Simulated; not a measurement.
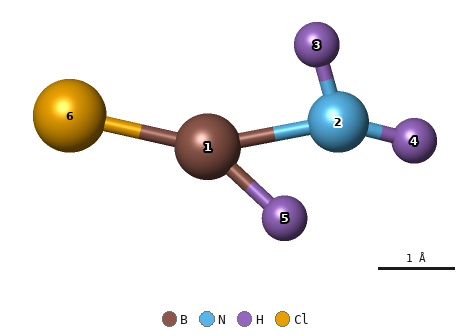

Figure 1. The starting structure (ball-and-stick view, seen on its broad side; atoms are numbered from 1 in the order of the input). Bond lengths as drawn: B–Cl 1.86 Å, B–H 1.39 Å, B–N 1.75 Å and H–N 1.06 Å.

**Geometry relaxation of BNH₃Cl**

BNH₃Cl, computed with RKS BLYP-D4/def2-SVP.

The input holds or restrains some coordinates. It belongs to a series of runs on one base structure; here: pulled along the bonds that form and break, towards end A. Figures and captions count atoms from 1; the log counts them from 0 in places.

The input:
```yaml
crystal:
  periodic: [false, false, false]
  atoms:
    - { symbol: B, position_ang: [0.0, 0.0, 0.0] }
    - { symbol: "N", position_ang: [1.0346, 0.0, 1.4114] }
    - { symbol: H, position_ang: [0.1576, -0.2713, 1.9414] }
    - { symbol: H, position_ang: [1.9116, 0.2713, 1.9414] }
    - { symbol: H, position_ang: [1.3899, 0.0, -0.0116] }
    - { symbol: Cl, position_ang: [-1.6108, 0.0, -0.93] }
basis:
  gaussian: { orbitals: def2-SVP }
hamiltonian:
  xc: blyp
  dispersion: d4
relax:
  f_tol: 0.15
  max_steps: 25
  restrain:
    - { distance: [1, 4], at: 2.26, k: 30.0 }
    - { distance: [0, 1], at: 1.55, k: 30.0 }
    - { distance: [0, 4], at: 1.19, k: 30.0 }
```

Hardware: 1 thread of Arm Neoverse V1, 24 GiB of memory available, shared host.

Command:
```bash
dft run input.yaml --threads 1 --pin off --max-ram 2048MiB --backend cpu --events-out ev --progress --plain --runs-dir out
```

The program's output:
```
The last accepted step is kept in [file] (removed where the run ends without a failure and the disk answers)
Engine: dft, aarch64-unknown-linux-gnu
Functional definition: BLYP
  parameter beta = 0.0042
  parameter a = 0.04918
  parameter b = 0.132
  parameter c = 0.2533
  parameter d = 0.349
  exchange = b88_x(beta = beta)
  correlation = lyp_c(a = a, b = b, c = c, d = d)
695 factors; their error is unknown
mean field evaluation 1: about -14717.3771 eV, gradient 6.5e1 eV
mean field evaluation 2: about -14637.0119 eV, gradient 1.5e2 eV
mean field evaluation 4: about -14724.6284 eV, gradient 2.7e1 eV
mean field evaluation 8: about -14726.8071 eV, gradient 1.6e-1 eV
mean field evaluation 16: about -14726.7720 eV, gradient 6.4e-4 eV
mean field -14726.77196756 eV, -541.1988876434 hartree, gradient 2.2e-5 eV, S^2 0.000000; 1 other end points of the search recorded, 0 dependent functions left out
the calculation of the forces begins
reference -14726.77224262 eV, -541.1988977514 hartree; 16, 16 occupied and 45, 45 virtual orbitals, 695 factors
relax step   1: F+E_penalty+E_count = -14726.94916397 eV  Δ(F+E_penalty+E_count) = +0.000e0 eV  max|allowed force component| = 6.696e0 eV/Å  E_restraint = 10.63981231 eV  max|allowed force component, restraints' pulls added| = 2.763e1 eV/Å  Δτ_max = 0.0000 Å  (42 SCF iters, accepted)
  distance N 1 - H 4 = 1.4667 Å
  distance B 0 - N 1 = 1.7500 Å
  distance B 0 - H 4 = 1.3899 Å
these checks for a lower state are left out or cut short: starts, cluster_reference, orbital_swaps, neighbouring_geometries, increment
695 factors; their error is unknown
mean field -14729.00526679 eV, -541.2809598763 hartree, gradient 1.8e-5 eV, S^2 0.000000; 0 other end points of the search recorded, 0 dependent functions left out
the calculation of the forces begins
reference -14729.00554311 eV, -541.2809700309 hartree; 16, 16 occupied and 45, 45 virtual orbitals, 695 factors
relax step   2: F+E_penalty+E_count = -14729.17487582 eV  Δ(F+E_penalty+E_count) = -2.226e0 eV  max|allowed force component| = 5.657e0 eV/Å  E_restraint = 4.30715561 eV  max|allowed force component, restraints' pulls added| = 1.737e1 eV/Å  Δτ_max = 0.1949 Å  (35 SCF iters, accepted)
  distance N 1 - H 4 = 1.7603 Å
  distance B 0 - N 1 = 1.7080 Å
  distance B 0 - H 4 = 1.3016 Å
these checks for a lower state are left out or cut short: starts, cluster_reference, orbital_swaps, neighbouring_geometries, increment
695 factors; their error is unknown
mean field evaluation 32: about -14730.6001 eV, gradient 9.6e0 eV
mean field -14730.79802071 eV, -541.3468423674 hartree, gradient 1.1e-5 eV, S^2 0.000000; 0 other end points of the search recorded, 0 dependent functions left out
the calculation of the forces begins
reference -14730.79830226 eV, -541.3468527145 hartree; 16, 16 occupied and 45, 45 virtual orbitals, 695 factors
relax step   3: F+E_penalty+E_count = -14730.96852022 eV  Δ(F+E_penalty+E_count) = -1.794e0 eV  max|allowed force component| = 5.163e0 eV/Å  E_restraint = 0.97419191 eV  max|allowed force component, restraints' pulls added| = 7.686e0 eV/Å  Δτ_max = 0.1950 Å  (35 SCF iters, accepted)
  distance N 1 - H 4 = 2.0261 Å
  distance B 0 - N 1 = 1.6200 Å
  distance B 0 - H 4 = 1.2632 Å
these checks for a lower state are left out or cut short: starts, cluster_reference, orbital_swaps, neighbouring_geometries, increment
695 factors; their error is unknown
mean field -14732.70620729 eV, -541.4169669310 hartree, gradient 2.7e-5 eV, S^2 0.000000; 0 other end points of the search recorded, 0 dependent functions left out
the calculation of the forces begins
reference -14732.70648491 eV, -541.4169771333 hartree; 16, 16 occupied and 45, 45 virtual orbitals, 695 factors
relax step   4: F+E_penalty+E_count = -14732.88558916 eV  Δ(F+E_penalty+E_count) = -1.917e0 eV  max|allowed force component| = 3.504e0 eV/Å  E_restraint = 0.10973031 eV  max|allowed force component, restraints' pulls added| = 2.580e0 eV/Å  Δτ_max = 0.1934 Å  (34 SCF iters, accepted)
  distance N 1 - H 4 = 2.2163 Å
  distance B 0 - N 1 = 1.5000 Å
  distance B 0 - H 4 = 1.2439 Å
these checks for a lower state are left out or cut short: starts, cluster_reference, orbital_swaps, neighbouring_geometries, increment
695 factors; their error is unknown
mean field -14733.29561181 eV, -541.4386271476 hartree, gradient 2.1e-5 eV, S^2 0.000000; 0 other end points of the search recorded, 0 dependent functions left out
the calculation of the forces begins
reference -14733.29588792 eV, -541.4386372945 hartree; 16, 16 occupied and 45, 45 virtual orbitals, 695 factors
relax step   5: F+E_penalty+E_count = -14733.48270926 eV  Δ(F+E_penalty+E_count) = -5.971e-1 eV  max|allowed force component| = 1.981e0 eV/Å  E_restraint = 0.12909593 eV  max|allowed force component, restraints' pulls added| = 1.186e0 eV/Å  Δτ_max = 0.1919 Å  (28 SCF iters, accepted)
  distance N 1 - H 4 = 2.2712 Å
  distance B 0 - N 1 = 1.4623 Å
  distance B 0 - H 4 = 1.2182 Å
these checks for a lower state are left out or cut short: starts, cluster_reference, orbital_swaps, neighbouring_geometries, increment
695 factors; their error is unknown
mean field -14733.32059074 eV, -541.4395451062 hartree, gradient 7.1e-6 eV, S^2 0.000000; 0 other end points of the search recorded, 0 dependent functions left out
the calculation of the forces begins
reference -14733.32086613 eV, -541.4395552266 hartree; 16, 16 occupied and 45, 45 virtual orbitals, 695 factors
relax step   6: F+E_penalty+E_count = -14733.50895012 eV  Δ(F+E_penalty+E_count) = -2.624e-2 eV  max|allowed force component| = 2.401e0 eV/Å  E_restraint = 0.11567660 eV  max|allowed force component, restraints' pulls added| = 3.433e-1 eV/Å  Δτ_max = 0.0718 Å  (28 SCF iters, accepted)
  distance N 1 - H 4 = 2.2736 Å
  distance B 0 - N 1 = 1.4639 Å
  distance B 0 - H 4 = 1.2003 Å
these checks for a lower state are left out or cut short: starts, cluster_reference, orbital_swaps, neighbouring_geometries, increment
695 factors; their error is unknown
mean field evaluation 64: about -14733.3300 eV, gradient 1.4e-1 eV
mean field -14733.32999897 eV, -541.4398908522 hartree, gradient 7.3e-6 eV, S^2 0.000000; 0 other end points of the search recorded, 0 dependent functions left out
the calculation of the forces begins
reference -14733.33027404 eV, -541.4399009611 hartree; 16, 16 occupied and 45, 45 virtual orbitals, 695 factors
relax step   7: F+E_penalty+E_count = -14733.51844701 eV  Δ(F+E_penalty+E_count) = -9.497e-3 eV  max|allowed force component| = 2.545e0 eV/Å  E_restraint = 0.11509361 eV  max|allowed force component, restraints' pulls added| = 9.369e-2 eV/Å  Δτ_max = 0.0292 Å  (29 SCF iters, accepted)
  distance N 1 - H 4 = 2.2722 Å
  distance B 0 - N 1 = 1.4633 Å
  distance B 0 - H 4 = 1.1930 Å
```

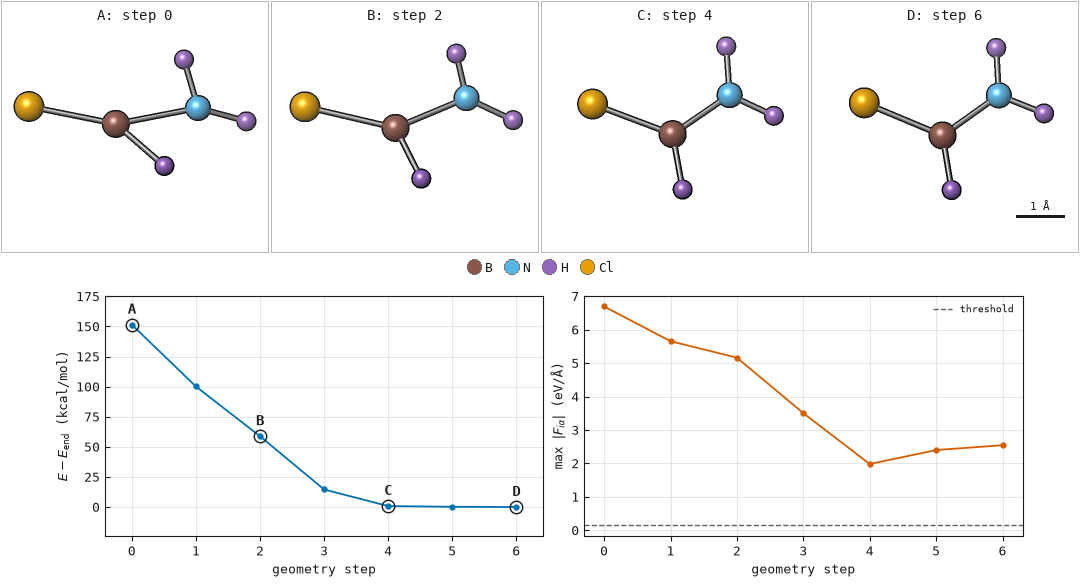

Figure 2. Frames of the restrained relaxation (ball-and-stick view, seen at a tilt) above the curves, on which the letters mark them (the first geometry is step 0 here and step 1 in the log).

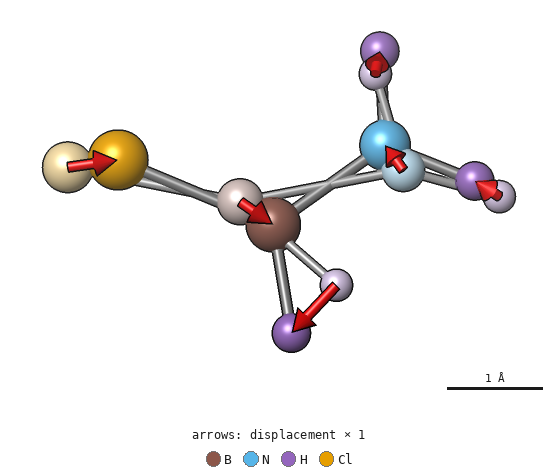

Figure 3. Start (faint) and end (solid) with the displacements as red arrows, at true length (ball-and-stick view, seen at a tilt). The two geometries are laid on each other by the best rigid fit. H5 moves most after the best rigid fit: 0.69 Å. By element the largest moves are H 0.69 Å, Cl 0.54 Å, B 0.43 Å, N 0.34 Å. Among the contacts that change: B1–N2 1.750 → 1.463 Å, B1–H5 1.390 → 1.193 Å, B1–Cl6 1.860 → 1.778 Å, N2–H3 1.060 → 1.022 Å. Among the angles that change: N2–B1–H5 54.2° → 117.2°, B1–N2–H3 85.1° → 123.4°, N2–B1–Cl6 156.2° → 120.3°. The energy falls by 151.5 kcal/mol in 6 geometry steps. Largest force component: 6.7 eV/Å at the start, 2.5 eV/Å at the end. (Atoms are counted from 1 in the order of the input.)

```
695 factors; their error is unknown
mean field -14733.32999897 eV, -541.4398908522 hartree, gradient 7.8e-6 eV, S^2 0.000000; 1 other end points of the search recorded, 0 dependent functions left out
the calculation of the forces begins
reference -14733.33027404 eV, -541.4399009611 hartree; 16, 16 occupied and 45, 45 virtual orbitals, 695 factors
Total energy: -14733.51872209 eV, -541.4468262990 hartree
Atom 0 at     0.424932     0.029320     0.051427 Å, force     0.392872    -0.064146     2.545146 eV/Å
Atom 1 at     0.705722    -0.011416     1.486968 Å, force    -0.518355     0.030008    -2.156082 eV/Å
Atom 2 at    -0.019041    -0.127882     2.198215 Å, force     0.051489     0.008932     0.010678 eV/Å
Atom 3 at     1.662810     0.054137     1.839464 Å, force    -0.093690    -0.002523     0.017172 eV/Å
Atom 4 at     1.355354     0.160976    -0.683560 Å, force     0.161949     0.029308    -0.396444 eV/Å
Atom 5 at    -1.246878    -0.105135    -0.539914 Å, force     0.005734    -0.001579    -0.020470 eV/Å
Dipole moment:     0.225048    -0.006473     0.452147 e Å
```

Trajectory as extended XYZ (Å, eV, eV/Å), 7 frames, from step=1 to step=7:
```
6
Properties=species:S:1:pos:R:3:forces:R:3 step=1 energy=-14726.94916
B     0.0000    0.0000    0.0000    6.6955   1.2296  -0.4178
N     1.0346    0.0000    1.4114   -6.2348  -0.9765   1.9348
H     0.1576   -0.2713    1.9414    1.8216   0.2178   1.8590
H     1.9116    0.2713    1.9414   -1.3830  -0.0213  -0.9249
H     1.3899    0.0000   -0.0116   -2.3744  -0.1922  -4.5881
Cl   -1.6108    0.0000   -0.9300    1.4751  -0.2573   2.1370
6
Properties=species:S:1:pos:R:3:forces:R:3 step=2 energy=-14729.17488
B     0.0984    0.0128    0.0194    5.6566   0.6769   1.4535
N     0.9491    0.0047    1.5004   -3.7564   0.0333  -2.1329
H     0.1427   -0.2797    1.9924   -0.4383  -0.2588   3.2160
H     1.8866    0.2676    1.9400   -1.7660  -0.4402  -1.1324
H     1.3802   -0.0026   -0.2063   -1.9326   0.1541  -3.4108
Cl   -1.5741   -0.0028   -0.8933    2.2367  -0.1653   2.0066
6
Properties=species:S:1:pos:R:3:forces:R:3 step=3 energy=-14730.96852
B     0.2054    0.0154    0.0740    3.9728   0.3852   1.9460
N     0.8565    0.0188    1.5574   -0.6907   1.0262  -5.1632
H     0.1107   -0.2883    2.0647   -2.0264  -0.8331   3.8724
H     1.8480    0.2521    1.9084   -2.1905  -0.7012  -0.9003
H     1.3758    0.0067   -0.4010   -1.5253   0.2334  -1.7304
Cl   -1.5134   -0.0047   -0.8511    2.4601  -0.1105   1.9755
6
Properties=species:S:1:pos:R:3:forces:R:3 step=4 energy=-14732.88559
B     0.3345    0.0255    0.1071    1.6586   0.1115   1.3629
N     0.7583    0.0372    1.5460   -1.2602   0.0656  -3.5039
H     0.0407   -0.2904    2.1729    0.0134   0.1566   1.2460
H     1.7517    0.2119    1.8323   -1.2612  -0.4912  -0.1839
H     1.3684    0.0312   -0.5847   -0.9195   0.2377  -0.3063
Cl   -1.3707   -0.0155   -0.7209    1.7689  -0.0802   1.3851
6
Properties=species:S:1:pos:R:3:forces:R:3 step=5 energy=-14733.48271
B     0.4084    0.0202    0.0722    0.7851   0.0449   1.8998
N     0.7153   -0.0109    1.5017   -1.4509  -0.1348  -1.9814
H    -0.0279   -0.1692    2.2129    0.7657   0.2149  -0.3154
H     1.6826    0.1041    1.8080   -0.1556  -0.1018   0.2309
H     1.3688    0.1324   -0.6687   -0.2988   0.0171  -0.0982
Cl   -1.2642   -0.0765   -0.5734    0.3545  -0.0403   0.2643
6
Properties=species:S:1:pos:R:3:forces:R:3 step=6 energy=-14733.50895
B     0.4185    0.0515    0.0589    0.5893  -0.3333   2.4008
N     0.7072   -0.0229    1.4921   -0.8578   0.1602  -2.1516
H    -0.0298   -0.1067    2.2050    0.3433  -0.0127  -0.1208
H     1.6718    0.0341    1.8202   -0.0846   0.0257   0.1620
H     1.3589    0.1689   -0.6777    0.0256   0.0763  -0.2956
Cl   -1.2437   -0.1250   -0.5458   -0.0158   0.0837   0.0053
6
Properties=species:S:1:pos:R:3:forces:R:3 step=7 energy=-14733.51845
B     0.4249    0.0293    0.0514    0.3929  -0.0641   2.5451
N     0.7057   -0.0114    1.4870   -0.5184   0.0300  -2.1561
H    -0.0190   -0.1279    2.1982    0.0515   0.0089   0.0107
H     1.6628    0.0541    1.8395   -0.0937  -0.0025   0.0172
H     1.3554    0.1610   -0.6836    0.1619   0.0293  -0.3964
Cl   -1.2469   -0.1051   -0.5399    0.0057  -0.0016  -0.0205
```

Summary:

| quantity | value |
| --- | --- |
| outcome | converged under the restraints of the input |
| total energy | −14733.5187 eV |
| mean-field energy | −14733.3303 eV |
| largest force (length of the vector) at the end, held atoms and coordinates included | 2.576 eV/Å |
| wall time | 12 s |
| peak memory | 0.12 GiB |
